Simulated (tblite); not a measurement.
## Frequency calculation, with input and output: CH11BNOSi2 (charge −1)

CH11BNOSi2, charge −1, SMILES CO[BH2-]N([SiH3])[SiH3], computed with GFN2-xTB harmonic vibrations, gas phase (tblite 0.8.0).

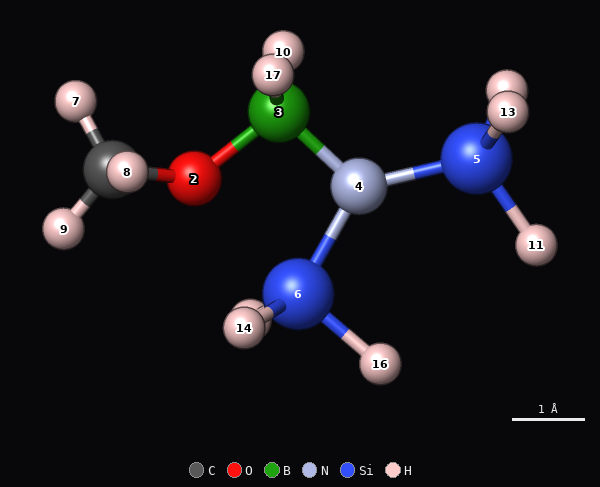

Fig. 1: The structure (ball-and-stick view, seen on its broad side; atoms are numbered from 1 in the order of the input). Bond lengths as drawn: B–H 1.22 Å, B–N 1.53 Å, B–O 1.53 Å, C–H 1.10 Å, C–O 1.37 Å, H–Si 1.48 to 1.50 Å and N–Si 1.69 to 1.73 Å.

### Input
```
{"job": {"kind": "ir", "xc": "GFN2-xTB", "basis": "xTB"}, "charge": -1, "multiplicity": 1}
C      2.485088     0.064607     0.689980
O      1.392410     0.184475    -0.135328
B      0.436163    -0.992263    -0.304465
N     -0.878216    -0.215777    -0.225651
Si    -2.390186    -0.910554    -0.491226
Si    -0.383694     1.385612     0.198557
H      3.208396    -0.660554     0.284610
H      2.210589    -0.272597     1.703366
H      2.979747     1.041924     0.774054
H      0.616932    -1.521897    -1.383365
H     -3.463716     0.098423    -0.399280
H     -2.528471    -1.556850    -1.823523
H     -2.746896    -1.987162     0.475135
H      0.173970     1.618420     1.551969
H      0.260703     2.237023    -0.819662
H     -1.716454     2.069109     0.339958
H      0.565913    -1.788357     0.611756
```

The first line tells a small driver script what to run in tblite; the rest is the geometry in Å.

Hardware: 1 CPU thread, shared host.

Command:
```bash
OMP_NUM_THREADS=1 python <driver script> task.json out
```

### What the program printed
```
mode    cm-1     km/mol
  1      47.6      8.76
  2      62.3      0.65
  3     101.8      2.32
  4     110.1     14.95
  5     159.0     16.38
  6     201.0     40.50
  7     202.9      0.27
  8     317.9      5.08
  9     340.9      7.93
 10     367.1      4.25
 11     566.1     15.89
 12     571.2     57.93
 13     591.0      4.73
 14     613.1    136.30
 15     645.1     59.74
 16     704.3     25.02
 17     793.7    542.71
 18     797.3    362.76
 19     827.9    142.99
 20     857.2    347.94
 21     885.8     96.35
 22     929.5    561.77
 23     943.5     25.75
 24     954.7    171.53
 25     975.5    119.14
 26    1081.8     70.13
 27    1107.6    337.47
 28    1148.0     29.90
 29    1173.5     43.44
 30    1187.7    494.69
 31    1243.4    252.79
 32    1412.6     14.67
 33    1490.5      0.46
 34    1513.3      0.38
 35    1875.5    601.15
 36    1967.7    486.46
 37    2020.3    500.07
 38    2045.3    475.17
 39    2105.8    420.31
 40    2114.1    407.62
 41    2123.5    735.69
 42    2225.1    367.76
 43    2808.9    113.83
 44    2846.9    126.67
 45    2891.3    118.24
ZPE 298.764  H(298)-E 328.490  G(298)-E 207.976 kJ/mol  S 404.21 J/(mol K)
```

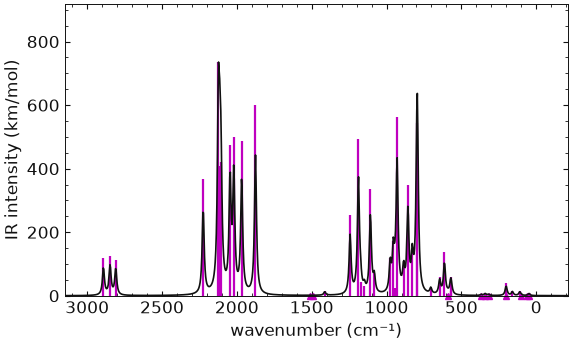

Fig. 2: Harmonic infrared spectrum, unscaled: sticks (degenerate modes added up, dark ones marked on the axis) with a Lorentzian envelope of 16 cm⁻¹ full width, scaled to the tallest stick. 45 modes from 48 to 2891 cm⁻¹, none imaginary. The strongest line is at 2124 cm⁻¹ (736 km/mol).

### Key numbers

```csv
quantity,value
outcome,converged
total energy,−537.2515 eV
zero-point energy,71.4060 kcal/mol
peak memory,0.31 GiB
```

The GFN2-xTB harmonic vibrations run behind this (17 atoms in its input) took 0.37 s of wall time on one thread of AMD EPYC 9R45. The machine was shared with other jobs, which can slow a run.
